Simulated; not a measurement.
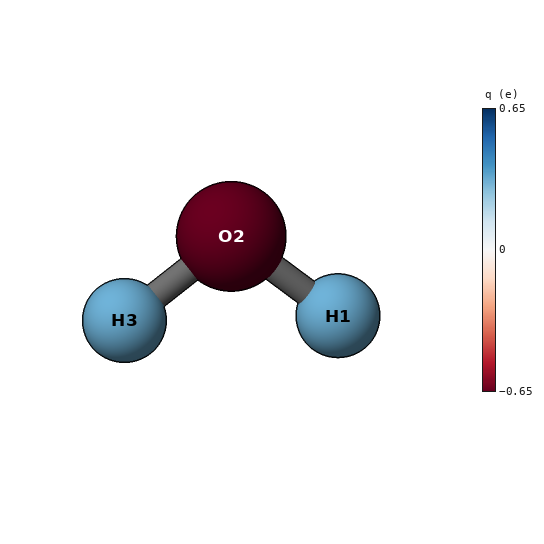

Atoms are coloured by their Mulliken charges. The geometry was computed by an optimisation with PBE0-D4/def2-TZVP. Properties computed with RKS PBE0-D4/def2-TZVP.

List the Mulliken charges.

```tsv
atom	value (e)
H1	0.32
O2	−0.65
H3	0.32
```

Mulliken values depend strongly on the basis set and can even reverse the polarity of a bond.

The PBE0-D4/def2-TZVP vibrational analysis behind this (3 atoms in its input) took 0.9 s (wall time) on 4 threads of Arm Neoverse V2. The host was shared with other jobs. The program was a development build.
